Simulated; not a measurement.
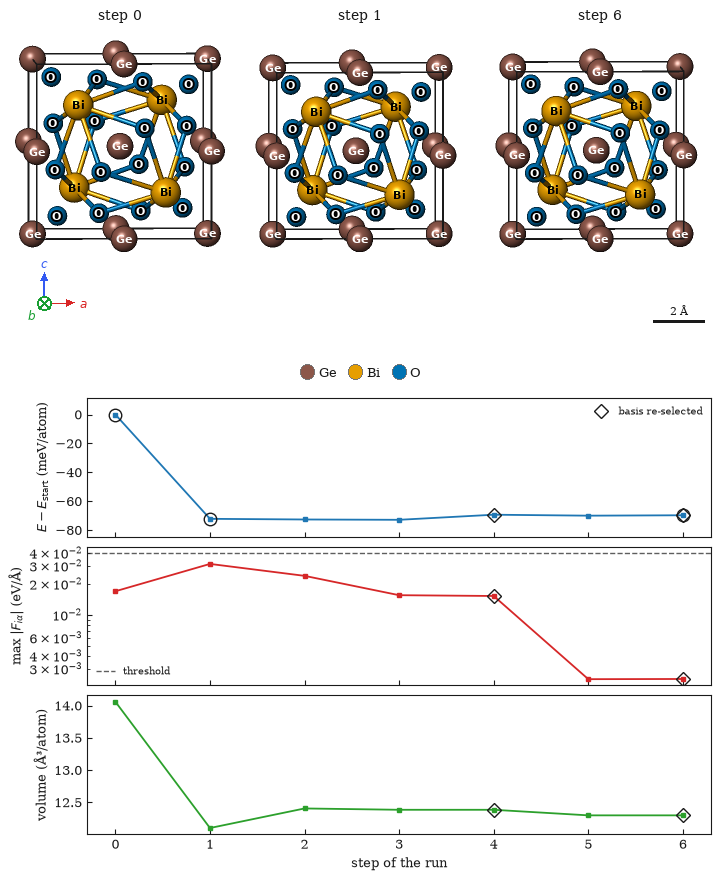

Frames of a relaxation of solid GeBiO$_{4}$ (a generated structure, set up in F-43m) (coarse preliminary run), marked on the history of the run. A ball-and-stick model of the conventional cell (4 times the calculation's cell), seen from a free direction. Lengths and directions refer to the drawn axes.

Method: DFT PBE, scalar-relativistic, plane waves, PAW. Settings: plane-wave cutoff 420 eV; k-point mesh 4 × 4 × 4; occupations gaussian; smearing width 0.1 eV; no spin polarisation; cell and atoms relaxed; force threshold 0.04 eV/Å; at most 70 steps.

### Describe the path.

The energy falls by 69.7 meV per atom in 4 accepted moves (6 points after the start). The largest force component goes from 0.017 to 0.0024 eV/Å. The pressure goes from −11.02 to −0.04 GPa. The SCF was repeated twice at an unchanged geometry on a basis and grid sized afresh for the cell, which shifted the energy by 3.5 meV per atom at most. The largest moves relative to the cell, 0.015 Å, are those of O atoms. Ge and Bi stay in place. Cell: a = b = c 6.962 → 6.658 Å (−4.4 %). Volume −12.5 %. Among the contacts that change: Bi–O 2.886 → 2.763 Å. The space group stays F-43m (No. 216). Energy changes below include the shifts from bases selected anew. From step 0 to 1: volume −13.9 %, energy −72.1 meV per atom. From step 1 to 6: volume +1.6 %, energy +2.5 meV per atom.

```tsv
step	E − E(0), meV/atom	largest force component, eV/Å	pressure, GPa	volume, Å³/atom	note
0	0.00	0.0170	-11.02	14.061	
1	-72.15	0.0313	2.36	12.103	
2	-72.60	0.0239	-0.51	12.406	
3	-72.82	0.0155	-0.33	12.386	
4	-69.30	0.0153	-0.81	12.386	same geometry, new basis
5	-69.96	0.0024	0.00	12.299	
6	-69.68	0.0024	-0.04	12.299	same geometry, new basis
```

Limits of the set-up: an odd number of electrons was run without spin polarisation, which fails if the electron would localise.

Timing: the PBE cell relaxation behind this (6 atoms in its input) took 18 s of wall time on one thread of Arm Neoverse V1, with a peak memory of 0.34 GiB. Command: `dft run input.yaml --threads 1 --pin off --max-ram 2560MiB --backend cpu --events-out ev --progress --plain --runs-dir out`. The host was shared, and the program was a development build.
